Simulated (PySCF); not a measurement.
# CHNS (isothiocyanic acid): levels of theory compared

Aim: a comparison of 6 runs (B2PLYP/def2-TZVP, CAM-B3LYP/def2-TZVP, M06-2X/def2-TZVP, SVWN5/def2-TZVP, r2SCAN/def2-TZVP, wB97M-V/def2-TZVP) of CHNS (isothiocyanic acid). Input form: a Python script.

The results are computed with PySCF 2.14.0.

2 further runs of the same task are left out: 2 set aside as unsound or not needed.

### Step 1. The molecule

CHNS: 4 atoms, total charge 0, spin state singlet. SMILES: `N=C=S`. One bond was lengthened or shortened from a relaxed shape.

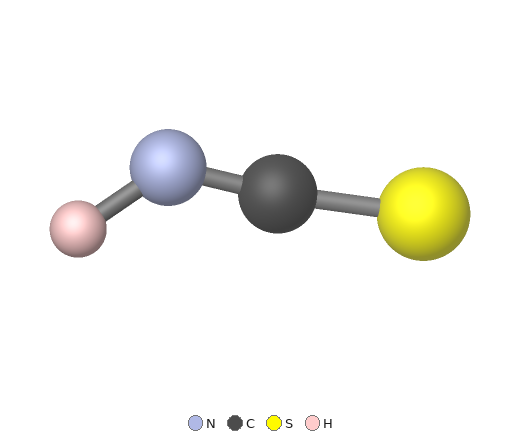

The structure, seen from a chosen angle (nitrogen light blue, carbon dark grey, sulfur yellow, hydrogen pink).

### Step 2. A single-point energy at B2PLYP/def2-TZVP (run 1)

Contents of run.py:

```python
from pyscf import gto, dft, mp

system = gto.M(
    atom='''
N     -0.197869     1.149968    -0.842718
C      0.853423    -0.438989     0.377951
S      2.472219    -2.387297     1.898519
H     -2.303708     1.528259    -1.267515
''',
    unit='bohr',
    charge=0,
    spin=0,
    max_memory=1860,
    basis='def2-tzvp',
    verbose=4,
)

ks = dft.RKS(system, xc='0.53*HF + 0.47*B88, 0.73*LYP')
ks.conv_tol = 1e-10
ks.grids.level = 5
ks.kernel()
if not ks.converged:
    ks = ks.newton().run(ks.mo_coeff, ks.mo_occ)

pt = mp.MP2(ks, frozen=7).run()
etot = ks.e_tot + 0.27 * pt.e_corr
print('PT2 part  %.8f' % (0.27 * pt.e_corr))
print('E = %.10f Eh' % etot)
```

Launch:

```sh
OMP_NUM_THREADS=1 python run.py
```

Output:

```text
PySCF version 2.14.0

[... 76 lines left out ...]
converged SCF energy = -491.300241152337
[... 1 line left out ...]
******** <class 'pyscf.mp.mp2.RMP2'> ********
nocc = 8, nmo = 98
frozen orbitals 7
E(RMP2) = -491.95131447548  E_corr = -0.651073323143773
E(SCS-RMP2) = -491.932657177045  E_corr = -0.632416024708524
E_corr(same-spin) = -0.171775341996928
E_corr(oppo-spin) = -0.479297981146845
PT2 part  -0.17578980
E = -491.4760309496 Eh
```

Wall time 13 s (1 thread of Arm Neoverse V2, shared host); peak memory 0.53 GiB.

### Step 3. The energy at CAM-B3LYP/def2-TZVP (run 2)

Contents of job.py:

```python
from pyscf import gto, dft

mol = gto.M(
    atom='''
N     -0.197869     1.149968    -0.842718
C      0.853423    -0.438989     0.377951
S      2.472219    -2.387297     1.898519
H     -2.303708     1.528259    -1.267515
''',
    verbose=4,
    charge=0,
    max_memory=1860,
    basis='def2-tzvp',
    unit='bohr',
)

myscf = dft.RKS(mol)
myscf.xc = 'cam-b3lyp'
myscf.grids.level = 5
myscf.conv_tol = 1e-10
myscf.kernel()
if not myscf.converged:
    myscf = myscf.newton().run(myscf.mo_coeff, myscf.mo_occ)

etot = myscf.e_tot
print('E = %.10f Eh' % etot)
```

Launch:

```sh
OMP_NUM_THREADS=1 python job.py
```

Output:

```text
PySCF version 2.14.0

[... 74 lines left out ...]
converged SCF energy = -491.636625884535
E = -491.6366258845 Eh
```

Run time: 20 s. Hardware: 1 thread of Arm Neoverse V2, shared host; peak memory 0.53 GiB.

Runs 3 to 4 aren't shown in full; the table further down has their settings and results.

### Step 4. The energy at r2SCAN/def2-TZVP (run 5)

Contents of geometry.xyz:

```xyz
4

N     -0.104708     0.608537    -0.445947
C      0.451612    -0.232303     0.200003
S      1.308242    -1.263303     1.004653
H     -1.219070     0.808720    -0.670740
```

Contents of calc.py:

```python
from pyscf import gto, dft

system = gto.M(
    atom='geometry.xyz',
    basis='def2-tzvp',
    max_memory=1860,
    verbose=3,
    spin=0,
)

calc0 = dft.RKS(system, xc='r2scan')
calc0.conv_tol = 1e-10
calc0.grids.level = 5
calc0.kernel()
if not calc0.converged:
    calc0 = calc0.newton().run(calc0.mo_coeff, calc0.mo_occ)

etot = calc0.e_tot
print(f'total energy: {etot:.8f} hartree')
```

Launch:

```sh
OMP_NUM_THREADS=1 python calc.py
```

Output:

```text
converged SCF energy = -491.598488477641
total energy: -491.59848848 hartree
```

Run time: 26 s. Hardware: 1 thread of Arm Neoverse V2, shared host; peak memory 0.58 GiB.

### Step 5. A single-point energy at wB97M-V/def2-TZVP (run 6)

Contents of calc.py:

```python
from pyscf import gto, dft

system = gto.Mole()
system.atom = 'N -0.104708 0.608537 -0.445947; C 0.451612 -0.232303 0.200003; S 1.308242 -1.263303 1.004653; H -1.219070 0.808720 -0.670740'
system.verbose = 3
system.basis = 'def2-tzvp'
system.max_memory = 1860
system.charge = 0
system.build()

calc0 = dft.RKS(system, xc='wb97m-v')
calc0.nlcgrids.level = 1
calc0.grids.level = 5
calc0.conv_tol = 1e-10
calc0.kernel()
if not calc0.converged:
    calc0 = calc0.newton().run(calc0.mo_coeff, calc0.mo_occ)

e_final = calc0.e_tot
print('E(%s) = %.9f' % ('WB97M-V', e_final))
```

Launch:

```sh
OMP_NUM_THREADS=1 python calc.py
```

Output:

```text
converged SCF energy = -491.621098648638
E(WB97M-V) = -491.621098649
```

Wall time 48 s (1 thread of Arm Neoverse V2, shared host); peak memory 0.58 GiB.

### Step 6. Overview of the runs

```csv
run,level,frozen core orbitals,nlc grid,energy (Eh),dipole moment (D),HOMO energy (eV),LUMO energy (eV),wall time
1,B2PLYP/def2-TZVP,7,–,-491.476031,2.35,-8.41,-0.19,13 s
2,CAM-B3LYP/def2-TZVP,–,–,-491.636626,2.32,-8.73,-0.38,20 s
3,M06-2X/def2-TZVP,–,–,-491.616381,2.32,-8.59,-0.57,26 s
4,SVWN5/def2-TZVP,–,–,-489.528924,2.20,-6.49,-2.45,8.1 s
5,r2SCAN/def2-TZVP,–,–,-491.598488,2.24,-6.60,-2.12,26 s
6,wB97M-V/def2-TZVP,–,1,-491.621099,2.31,-9.54,0.59,48 s
```

### Step 7. What came out

| quantity | value |
| --- | --- |
| run 6: total energy | -491.62110 Eh |
| run 6: dipole moment | 2.31 D |
| run 6: HOMO energy | -9.54 eV |
| run 6: LUMO energy | 0.59 eV |
| run 6: HOMO–LUMO gap | 10.13 eV |

**Reading.** The dipole moment (its size) runs from 2.20 D (SVWN5/def2-TZVP) to 2.35 D (B2PLYP/def2-TZVP). A double hybrid's value is that of its SCF part. The HOMO–LUMO gap runs from 4.03 eV (SVWN5/def2-TZVP) to 10.13 eV (wB97M-V/def2-TZVP). Totals of different functionals can't be ranked against each other. All runs together took 2.4 min, the longest 48 s.
